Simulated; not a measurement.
# Cs (diamond type): how the settings move a single-point run

How sensitive is a single-point run of Cs (diamond type) to its settings? A reference run comes first, then one run with altered input.

Program: an electronic-structure code. Level of theory: reference: DFT, LDA, all-electron PAW with datasets made for the crystal, scalar-relativistic. These are calculated values, not measurements.

## Step 1: The structure to begin with

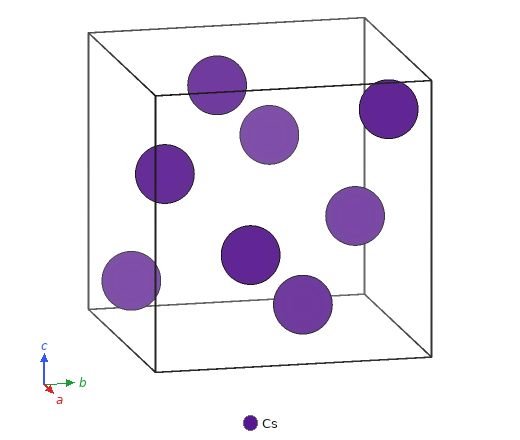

Start, viewed slightly off an axis; caesium purple. The cell drawn here is the conventional one.

Structure file:

```cif
data_structure
_symmetry_space_group_name_H-M 'Fd-3m:1'
_symmetry_Int_Tables_number 227
_cell_length_a 10.2850
_cell_length_b 10.2850
_cell_length_c 10.2850
_cell_angle_alpha 90.000
_cell_angle_beta 90.000
_cell_angle_gamma 90.000
_cell_volume 1087.98
loop_
_atom_site_label
_atom_site_type_symbol
_atom_site_symmetry_multiplicity
_atom_site_Wyckoff_symbol
_atom_site_fract_x
_atom_site_fract_y
_atom_site_fract_z
_atom_site_occupancy
Cs1 Cs 8 b 0.00000 0.50000 0.00000 1
```

## Step 2: Reference

input.yaml

```yaml
crystal:
  lattice:
    - [0.0, 5.1425242447, 5.1425242447]
    - [5.1425242447, 0.0, 5.1425242447]
    - [5.1425242447, 5.1425242447, 0.0]
  atoms:
    - { symbol: Cs, position: [-0.125, -0.125, -0.125] }
    - { symbol: Cs, position: [0.125, 0.125, 0.125] }
kpoints:
  mp_grid: { grid: [7, 7, 7] }
scf:
  occupations: { method: fermi_dirac, width: 0.08 }
hamiltonian:
  xc: lda
  pseudopotentials: { kind: all_electron, datasets: crystal }
output:
  forces: true
  stress: true
  eigenvalues: true
```

Started as:

```console
$ dft run input.yaml --threads 1 --pin off --max-ram 2048MiB --backend cpu --events-out ev --progress --plain --runs-dir out
```

The main lines of its log:

```text
[...]
Basis set: ecut = 160 eV, 1243 PW (Γ)
[...]
k-points: 20 of 343
[...]
SCF iter   1: F=—  HF=-423439.138588 eV  |F-HF|=—  |Δ(HF+E_count)|=         —  Δρ=2.92e-3  dr2=5.46e-2  ethr=2.92e-4  ⟨swp⟩=10.6  Hψ=2548  notcnv=0
preconditioner: auto → LDOS  [metal: Δε(μ)=0.056 eV  Ē_g=1.840 eV  σ=0.080 eV  W_gap=0.17  n_scr=26 (ndim 8)  ℏωp=3.2 eV  f_vac=0.025  D(μ)=2.10/eV (n_scr^D=8)  β→1.0]
[...]
SCF iter   2: F=—  HF=-423439.103234 eV  |F-HF|=—  |Δ(HF+E_count)|=   3.54e-2  Δρ=5.46e-4  dr2=2.10e-3  ethr=1.18e-5  ⟨swp⟩=2.8  Hψ=1331  notcnv=0
[...]
SCF iter   7: F=—  HF=-423439.102419 eV  |F-HF|=—  |Δ(HF+E_count)|=   2.70e-6  Δρ=9.87e-6  dr2=1.04e-6  ethr=2.46e-8  ⟨swp⟩=3.6  Hψ=580  notcnv=0
SCF iter   8: F=-423439.102420 eV  HF=-423439.102420 eV  |F-HF|=2.34e-8  |Δ(HF+E_count)|=   7.17e-7  Δρ=1.67e-6  dr2=1.30e-8  ethr=5.78e-9  ⟨swp⟩=3.5  Hψ=585  notcnv=0
[...]
SCF converged after 8 iterations
Free energy (F): -423439.102420 eV
[...]
E sigma→0 (E₀):  -423439.080638 eV
[...]
Fermi energy:    2.429042 eV
[...]
  P = ⅓ Tr σ = 0.1397 GPa (1.397 kbar)
[...]
```

Wall time 6.2 s (1 thread of Arm Neoverse V1, shared host); peak memory 0.36 GiB.

## Step 3: Changing settings: preconditioner kerker_dos, lower_state_search off

Edit input.yaml of step 2 so:

```diff
@@ -12,2 +12,4 @@
   occupations: { method: fermi_dirac, width: 0.08 }
+  mixing: { preconditioner: kerker_dos }
+  lower_state_search: "off"
 hamiltonian:
```

Started as:

```console
$ dft run input.yaml --threads 1 --pin off --max-ram 2048MiB --backend cpu --events-out ev --progress --plain --runs-dir out
```

The program printed:

```text
hamiltonian.pseudopotentials.datasets: crystal makes datasets for this crystal and solves the spheres of its atoms anew in each pass: cutoff 160.0 eV, the density's 640.0 eV; for an error of 0.50 meV an atom under PBE, 1.0 meV for the cell; an energy difference from a run of another recipe may be off by several times the error for the cell, under r2SCAN by more, where some 0.1 meV an atom stays at smaller errors; Cs in spheres of 1.376 Å, 9 of its electrons in bands
band count auto-derived: 15 (N_el = 18.0; filled up to band 9; 13 by the electrons, moments and atoms)
Engine: dft
Pseudopotentials: kind: all_electron
Pseudopotential: Cs, paw, valence charge 9, recommended cutoff 160 eV (normal), Koelling and Harmon's equation, gaussian nucleus
Functional definition: SPW92
  exchange = slater_x
  correlation = pw_c
Crystal: 2 atoms, lattice volume = 271.994 Å³
Basis set: ecut = 160 eV, 1243 PW (Γ)
Bands: 15, of which v1, the nominal top of the filled ones, is band 9 counted from 1 (8 counted from 0)
Symmetry: 48 space group operations
Space group: Fd-3m (ITA 227), of the structure as read, at distance tolerance 6.5e-5 Å
k-points: 20 of 343
Non-local potential: Cs, projectors of the file, l = 0: 2, l = 1: 2, l = 2: 2
PAW form: soft (Blöchl's): semilocal exchange-correlation on the pseudo side does not see the compensation charge
PAW one-centre angular grid: Cs, 110 points (default); XC on its mesh's 1853 points in the sphere
Initial density: superposition of atomic densities (neutral atoms: chi_scale 0, normalization atom)
Initial wavefunctions: pseudopotential atomic-orbital guess
Functional: x = slater, c = lda
iter 1 solved again at ethr=2.92e-4 eV; its pass at ethr=1.00e-1 eV (dr2=5.26e-2 eV) is discarded
SCF iter   1: F=—  HF=-423439.138588 eV  |F-HF|=—  |Δ(HF+E_count)|=         —  Δρ=2.92e-3  dr2=5.46e-2  ethr=2.92e-4  ⟨swp⟩=10.6  Hψ=2548  notcnv=0
SCF iter   2: F=—  HF=-423439.111956 eV  |F-HF|=—  |Δ(HF+E_count)|=   2.66e-2  Δρ=1.57e-3  dr2=1.85e-2  ethr=2.92e-4  ⟨swp⟩=2.0  Hψ=510  notcnv=0
iter 3 solved again at ethr=2.68e-6 eV; its pass at ethr=1.03e-4 eV (dr2=4.82e-4 eV) is discarded
SCF iter   3: F=—  HF=-423439.102601 eV  |F-HF|=—  |Δ(HF+E_count)|=   9.36e-3  Δρ=2.98e-4  dr2=5.32e-4  ethr=2.68e-6  ⟨swp⟩=3.5  Hψ=1380  notcnv=0
SCF iter   4: F=—  HF=-423439.102443 eV  |F-HF|=—  |Δ(HF+E_count)|=   1.58e-4  Δρ=1.01e-4  dr2=1.22e-4  ethr=2.68e-6  ⟨swp⟩=2.2  Hψ=516  notcnv=0
SCF iter   5: F=—  HF=-423439.102419 eV  |F-HF|=—  |Δ(HF+E_count)|=   2.38e-5  Δρ=2.07e-5  dr2=6.69e-6  ethr=6.78e-7  ⟨swp⟩=3.6  Hψ=578  notcnv=0
SCF iter   6: F=—  HF=-423439.102420 eV  |F-HF|=—  |Δ(HF+E_count)|=   8.88e-7  Δρ=7.36e-6  dr2=5.69e-7  ethr=3.72e-8  ⟨swp⟩=4.0  Hψ=601  notcnv=0
SCF iter   7: F=-423439.102420 eV  HF=-423439.102420 eV  |F-HF|=3.90e-9  |Δ(HF+E_count)|=   1.38e-7  Δρ=3.03e-6  dr2=4.39e-8  ethr=3.16e-9  ⟨swp⟩=3.4  Hψ=573  notcnv=0
SCF 1 converged in 7 iterations: F = -423439.102420 eV  dr2 = 4.39e-8
  Residual-converged pass: ⟨swp⟩=4.8  Hψ=713  notcnv=0  max |occ|·‖R‖ = 5.1e-6 eV (tolerance 5.3e-6 eV)  dr2=4.47e-8  dr2_onsite=2.39e-8  max |Δocc| = 2.5e-8
SCF converged after 7 iterations
Free energy (F): -423439.102420 eV
Harris-Foulkes:  -423439.102420 eV  (|F-HF|=3.90e-9)
Internal energy: -423439.058857 eV  (E = F + TS)
E sigma→0 (E₀):  -423439.080639 eV
Entropy (-TS):   -0.043563 eV (-21.782 meV/atom)
Past the cutoff: the bands carry plane waves up to 1.75 times it, of which those up to 1.5 times it add -0.001359 eV an atom, each by itself; the spheres take 0.000334 eV an atom off the energy for waves past 1.75 times it
By the cutoff:   a pressure is off by up to 0.004 GPa (1.2 times the spheres' own share and the shells' term, over an atom's volume, and 0.004 GPa: a bound that held against runs at twice the plane waves)
Past the cutoffs: a stress includes 0.0000 GPa for waves and charges beyond them, in addition to the slope of what the spheres take
In the spheres:  the bands' charges fall short by 1.3e-6 e at most (sound up to 1e-3)
Fermi energy:    2.429072 eV
--- Per-component energies (eV) ---
  The terms above E_closure are by the made datasets' own strengths, without shells solved beside the bands.
--- Forces (eV/Å), atoms counted from 1 ---
  atom   1  Cs     0.00000000     0.00000000    -0.00000000
  atom   2  Cs    -0.00000000    -0.00000000     0.00000000
  max |Σ_I F_I| component: 4.63e-18 eV/Å
--- Stress (GPa, compression-positive) ---
        0.139727       0.000000      -0.000000
       -0.000000       0.139727       0.000000
        0.000000       0.000000       0.139727
  P = ⅓ Tr σ = 0.1397 GPa (1.397 kbar)
--- Band table (eV; the first three rows and the last of 20) ---
  k-point 0: bands = ["-21.9621", "-21.9051", "-8.7918", "-8.7918", "-8.7918", "-8.5621", "-8.5621", "-8.5621", "0.8105", "3.6102", "3.6102", "3.8165", "3.8165"]
  k-point 1: bands = ["-21.9600", "-21.9072", "-8.7972", "-8.7972", "-8.7916", "-8.5636", "-8.5565", "-8.5565", "0.9241", "3.5154", "3.5154", "3.6911", "3.9750"]
  k-point 2: bands = ["-21.9546", "-21.9127", "-8.8084", "-8.8084", "-8.7913", "-8.5667", "-8.5449", "-8.5449", "1.2434", "3.1790", "3.4424", "3.4424", "3.7527"]
  k-point 19: bands = ["-21.9376", "-21.9297", "-8.8484", "-8.8388", "-8.7052", "-8.6556", "-8.5141", "-8.5057", "2.3977", "2.6819", "2.6979", "3.0100", "3.7880"]
```

Wall time 6.2 s (1 thread of Arm Neoverse V1, shared host); peak memory 0.36 GiB.

The changed input (mixing and search for lower states) leaves the energy the same to the digits printed. Cost: 7 SCF cycles against 8.

## Step 4: Comparison

| run | ending | energy change | pressure (GPa) | gap (eV) | force (eV/Å) | cycles | time |
| --- | --- | --- | --- | --- | --- | --- | --- |
| reference | converged | 0 | 0.1 | 0.00 | 0.00 | 8 | 6.2 s |
| 1: preconditioner kerker_dos, lower_state_search off | converged | 0.0 meV/atom | 0.1 | 0.00 | 0.00 | 7 | 6.2 s |

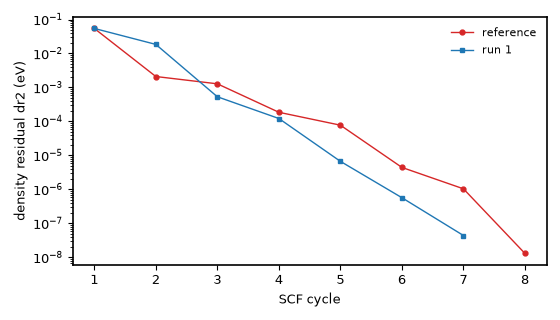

Residual by cycle in the longest SCF loop of each run; runs are numbered as in the table.

**Reading.** The changed input (mixing and search for lower states) leaves the energy the same to the digits printed. Cost: 7 SCF cycles against 8.
